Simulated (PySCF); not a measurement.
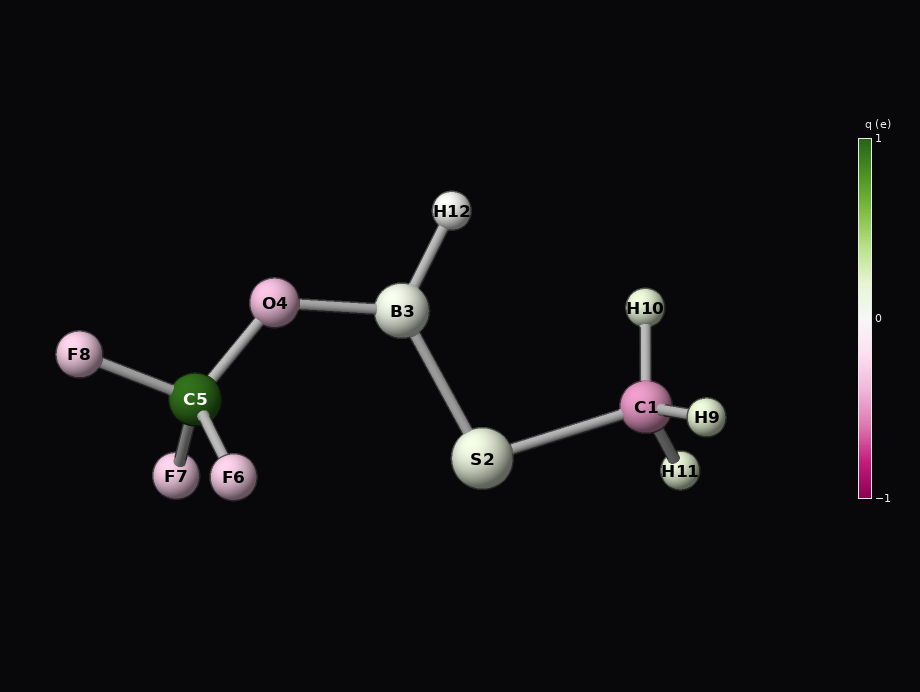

Atoms are coloured by their IAO charges. The computed structure is the end point of a GFN2-xTB optimisation. No frequency run is at hand to confirm it as a minimum. Method: PBE0/pcSseg-1, gas phase (PySCF 2.14.0).

> Which atom carries the highest charge (most positive or least negative)?

C5 (0.95 e).

> And the lowest?

C1 (−0.49 e).

List the IAO charges.

```json
{"atom": "C1", "value (e)": "−0.49"}
{"atom": "S2", "value (e)": "0.12"}
{"atom": "B3", "value (e)": "0.09"}
{"atom": "O4", "value (e)": "−0.35"}
{"atom": "C5", "value (e)": "0.95"}
{"atom": "F6", "value (e)": "−0.28"}
{"atom": "F7", "value (e)": "−0.28"}
{"atom": "F8", "value (e)": "−0.27"}
{"atom": "H9", "value (e)": "0.17"}
{"atom": "H10", "value (e)": "0.16"}
{"atom": "H11", "value (e)": "0.17"}
{"atom": "H12", "value (e)": "0.02"}
```

The geometry is semi-empirical. Around B such bond lengths and angles can be off by a tenth of an ångström or more and by several degrees, and values that hang on the shape move with them.

Time and hardware: the PBE0/pcSseg-1 NMR shielding run behind this (12 atoms in its input) took 44 s of wall time on one thread of Arm Neoverse N1, with a peak memory of 0.73 GiB. The host was shared, so the time is rough.
